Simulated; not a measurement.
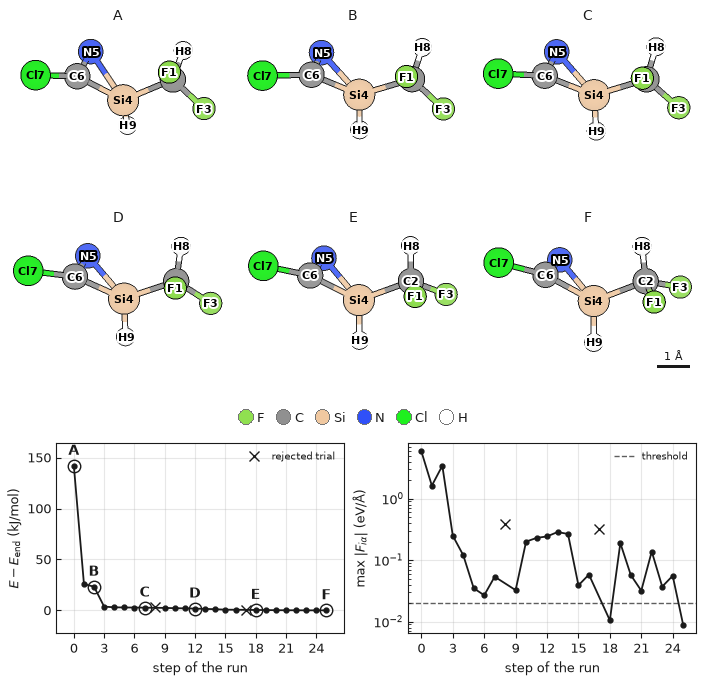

Frames of a relaxation of C$_{2}$H$_{2}$ClF$_{2}$NSi, marked on the history of the run. A ball-and-stick model, seen from a free direction.

The run was meant to prepare an end point of a later path (hydrogen shift) calculation, from a guessed geometry; whether the relaxed structure still is that end point isn't judged here.

Computed with an electronic-structure code, RKS PBE0/STO-3G.

The input:
```yaml
crystal:
  periodic: [false, false, false]
  atoms:
    - { symbol: F, position_ang: [1.4447, -1.5075, 0.1657] }
    - { symbol: C, position_ang: [0.0522, -1.3036, 0.339] }
    - { symbol: F, position_ang: [-0.2573, -1.916, 1.5091] }
    - { symbol: Si, position_ang: [-0.2811, 0.4782, 0.4407] }
    - { symbol: "N", position_ang: [-0.6518, 1.0539, -1.3738] }
    - { symbol: C, position_ang: [0.3311, 1.5404, -0.708] }
    - { symbol: Cl, position_ang: [1.5148, 2.6026, -1.0909] }
    - { symbol: H, position_ang: [-0.4276, -1.8247, -0.4599] }
    - { symbol: H, position_ang: [-1.6364, 0.8304, 1.161] }
basis:
  gaussian: { orbitals: STO-3G }
hamiltonian:
  xc: pbe0
relax:
  f_tol: 0.02
  max_steps: 50
output:
  orbitals: {}
```

Launched with:
```bash
dft run input.yaml --threads 1 --pin off --max-ram 2048MiB --backend cpu --events-out ev --progress --plain --runs-dir out
```

Question: What happens along the run?

Answer: Over 23 accepted moves (25 points after the start) the energy falls by 141.9 kJ/mol. The largest force component goes from 5.8 to 0.0089 eV/Å. The line search rejected the trial steps at points 8, 17 of the run, counted from 0. The forces were under the threshold at step 18 (counted from 0), but the run went on from there. F1 moves most after the best rigid fit: 1.01 Å. By element the largest moves are F 1.01 Å, H 0.84 Å, Cl 0.54 Å, N 0.40 Å, C 0.18 Å, Si 0.11 Å. Some distances before and after: C6–Cl7 1.636 → 1.787 Å, Si4–H9 1.575 → 1.446 Å, C2–Si4 1.816 → 1.943 Å, Si4–C6 1.680 → 1.773 Å. Bond angles that change, for instance: N5–Si4–H9 101.4° → 116.8°, C2–Si4–N5 105.9° → 116.4°, Si4–C6–Cl7 146.5° → 156.1°. From step 0 to 2: Si4 moves most (0.29 Å), energy −118.7 kJ/mol. From step 2 to 7: C6 moves most (0.13 Å), energy −20.5 kJ/mol. From step 7 to 12: F3 moves most (0.29 Å), energy −0.94 kJ/mol. From step 12 to 18: F3 moves most (0.33 Å), energy −1.33 kJ/mol. From step 18 to 25: F3 moves most (0.24 Å), energy −0.36 kJ/mol.

| step | E − E(0), kJ/mol | largest force component, eV/Å | note |
| --- | --- | --- | --- |
| 0 | 0.00 | 5.8422 |  |
| 1 | -116.01 | 1.6245 |  |
| 2 | -118.71 | 3.4171 |  |
| 3 | -138.22 | 0.2488 |  |
| 4 | -138.88 | 0.1200 |  |
| 5 | -139.06 | 0.0348 |  |
| 6 | -139.12 | 0.0268 |  |
| 7 | -139.24 | 0.0537 |  |
| 8 | -139.06 | 0.3901 | rejected |
| 9 | -139.48 | 0.0325 |  |
| 10 | -139.74 | 0.1997 |  |
| 11 | -139.91 | 0.2295 |  |
| 12 | -140.18 | 0.2425 |  |
| 13 | -140.47 | 0.2855 |  |
| 14 | -140.75 | 0.2661 |  |
| 15 | -141.24 | 0.0389 |  |
| 16 | -141.28 | 0.0582 |  |
| 17 | -141.25 | 0.3160 | rejected |
| 18 | -141.52 | 0.0105 |  |
| 19 | -141.60 | 0.1888 |  |
| 20 | -141.72 | 0.0571 |  |
| 21 | -141.78 | 0.0318 |  |
| 22 | -141.80 | 0.1379 |  |
| 23 | -141.86 | 0.0371 |  |
| 24 | -141.87 | 0.0556 |  |
| 25 | -141.88 | 0.0089 |  |

Limits of the set-up: STO-3G is a minimal basis, so the numbers are rough.

The PBE0/STO-3G relaxation behind this (9 atoms in its input) took 70 s on one thread of Intel Xeon 6975P-C (Granite Rapids), with a peak memory of 0.19 GiB. The host was shared, so the time is rough. The program was a development build.
